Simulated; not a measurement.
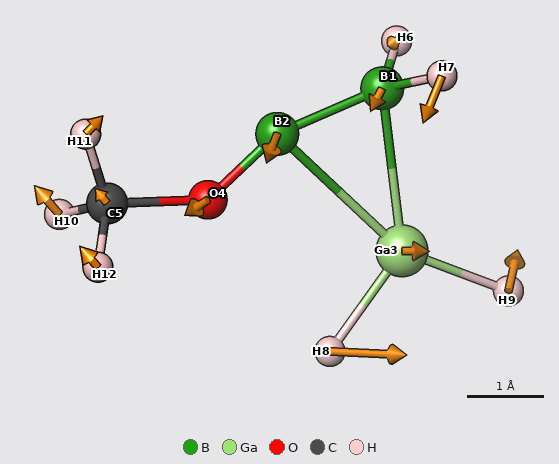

This is a relaxation of CH7B2GaO. The starting structure is drawn; orange arrows show the displacements, at their true length. The two geometries are superimposed by the best rigid fit.

Style: ball-and-stick. Shown from a free direction.

The start comes from GFN2-xTB.

Level of theory: RKS PBE0-D4/def2-TZVP. Settings: force threshold 0.005 eV/Å; at most 150 steps.

Q: Atoms of which element are displaced furthest, and by how much?

A: Hydrogen: up to 1.19 Å, against 0.48 Å for boron.

Q: What did the optimiser do to the structure, and how much energy did it gain?

A: Over 15 accepted moves (17 points after the start) the energy falls by 11.3 kcal/mol. Largest force component: 1.1 eV/Å at the start, 0.0033 eV/Å at the end. The line search rejected the trial steps at points 9, 15 of the run, counted from 0. The atom that moves furthest after the best rigid fit is H8 (1.19 Å). By element the largest moves are H 1.19 Å, B 0.48 Å, O 0.46 Å, Ga 0.39 Å, C 0.27 Å. Among the contacts that change: B1–Ga3 2.270 → 2.125 Å, B2–Ga3 2.458 → 2.604 Å, Ga3–H8 1.648 → 1.583 Å, B1–H7 1.185 → 1.221 Å. Bond angles that change, for instance: Ga3–B1–H7 105.0° → 85.5°, B1–B2–O4 158.8° → 173.5°, H8–Ga3–H9 104.3° → 117.6°. The run took 81 s on 4 threads of Arm Neoverse V1 (shared host).
